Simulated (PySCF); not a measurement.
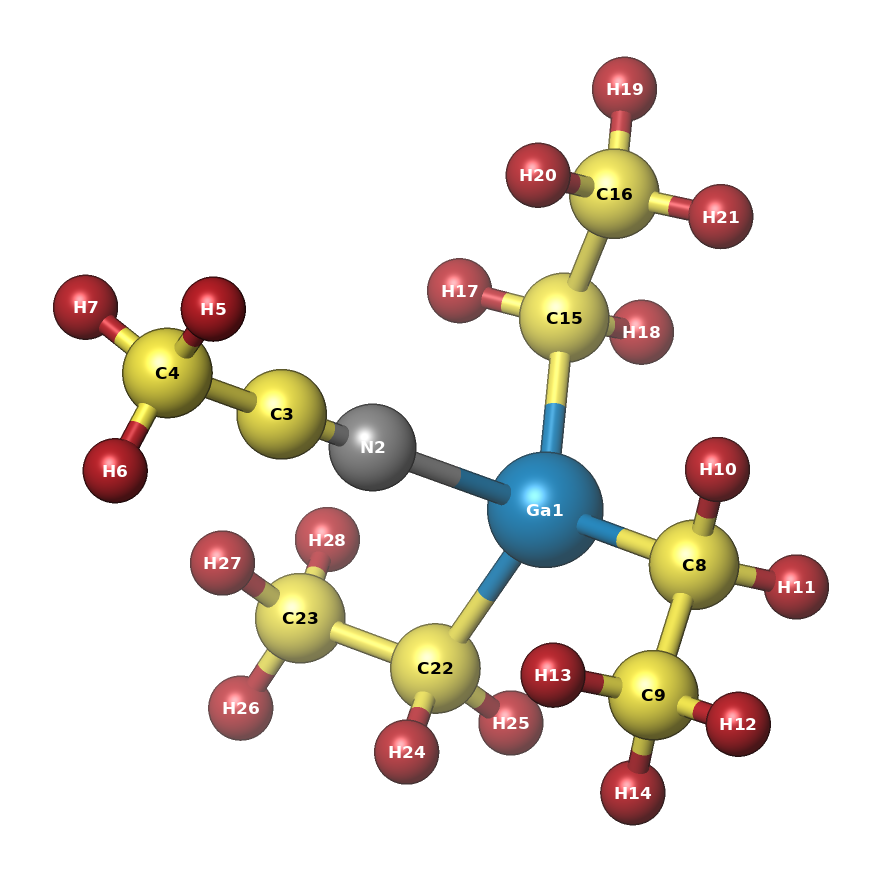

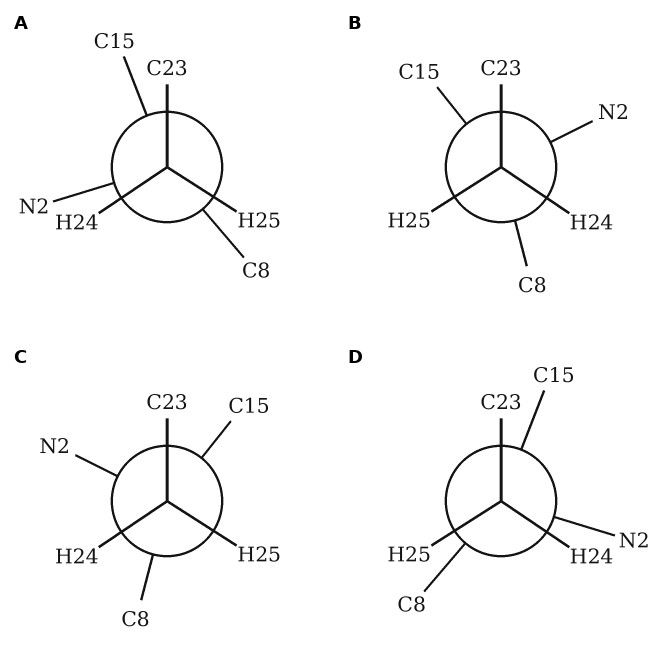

Depth is shown by fading: the farther an atom, the more it takes the colour of the background. Bonds that would overlap in a projection are set slightly apart. Computed geometry: PBE0-D3(BJ)/def2-SVP optimisation. No frequency run is at hand to confirm it as a minimum.

### Which Newman projection shows the view along C22–Ga1, with C22 in front?

B. The torsion angle C23–C22–Ga1–N2 is 63°, synclinal (gauche).

Cost: the PBE0-D3(BJ)/def2-SVP geometry optimisation behind this (28 atoms in its input) took 3.2 min (wall time) on 2 threads of Intel Xeon 6975P-C, with a peak memory of 1.8 GiB. The host was shared with other jobs.
